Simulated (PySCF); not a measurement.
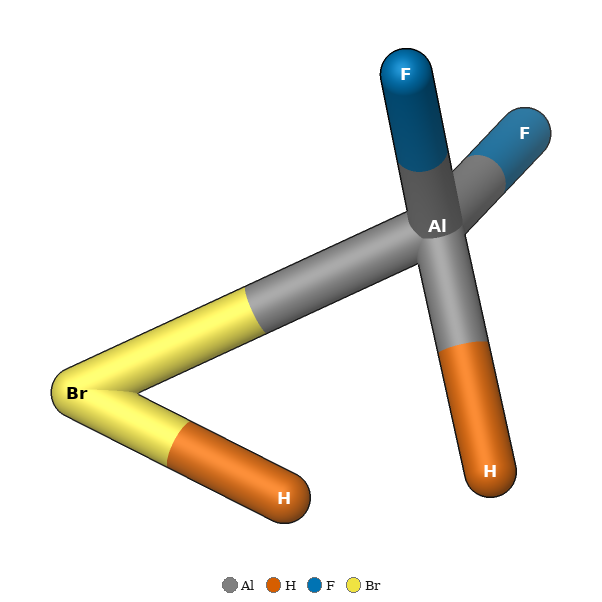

The geometry was computed by a saddle-point search with PBE0-D4/def2-TZVP. Level of theory: CCSD(T)/CBS estimate, frozen core: MP2 correlation extrapolated from def2-TZVPP and def2-QZVPP, CCSD(T) minus MP2 from the smaller set (PySCF 2.14.0).

Estimate the T1 diagnostic.

Answer. 0.010.
